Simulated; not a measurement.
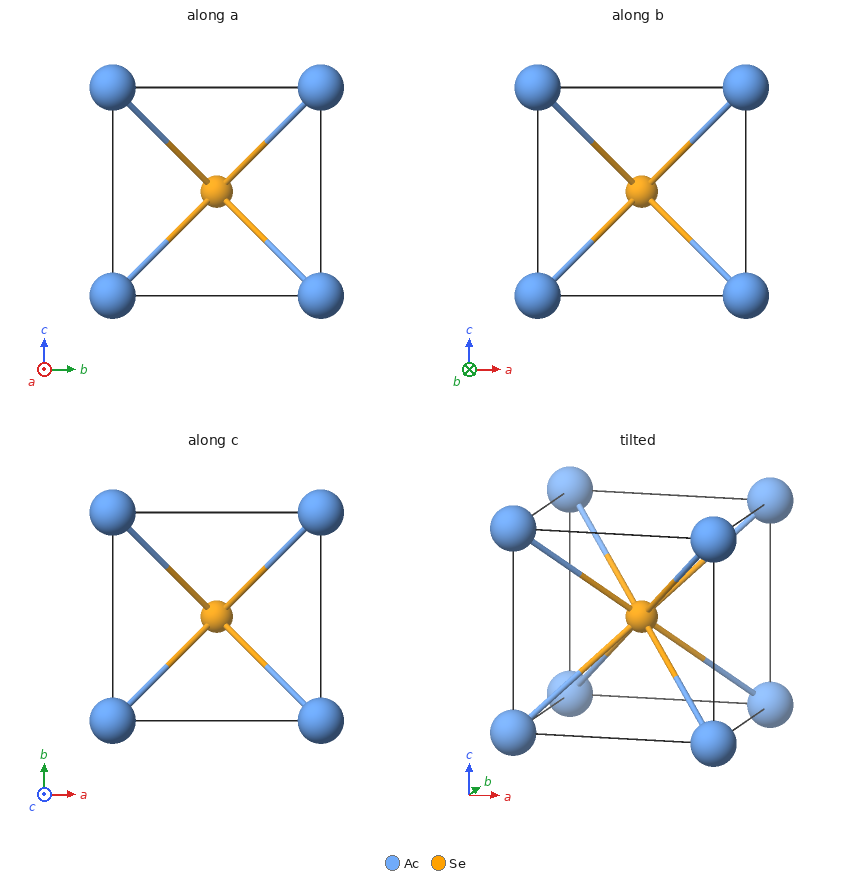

We look at a ball-and-stick model of the crystal along the a axis, along the b axis, along the c axis and slightly off an axis. The outline marks the conventional unit cell.

Lattice parameters: a = 3.851 Å, b = 3.851 Å, c = 3.851 Å, α = 90.00°, β = 90.00°, γ = 90.00°.

### Give the structure in the form of a table of Wyckoff sites.

Space group Pm-3m (No. 221).
| atom | site | x | y | z |
| --- | --- | --- | --- | --- |
| Ac | 1a | 0.0000 | 0.0000 | 0.0000 |
| Se | 1b | 0.5000 | 0.5000 | 0.5000 |

Starting structure: a structure type filled with these elements by a generator (whether the compound takes this form wasn't checked). The cell was then strained or its atoms displaced on purpose. An electronic-structure calculation with the program was run on it.

Run time: the PBE single point behind this (2 atoms in its input) took 5.7 s of wall time on 2 threads of Arm Neoverse V2, with a peak memory of 0.53 GiB. The host was shared with other jobs. The program was a development build.
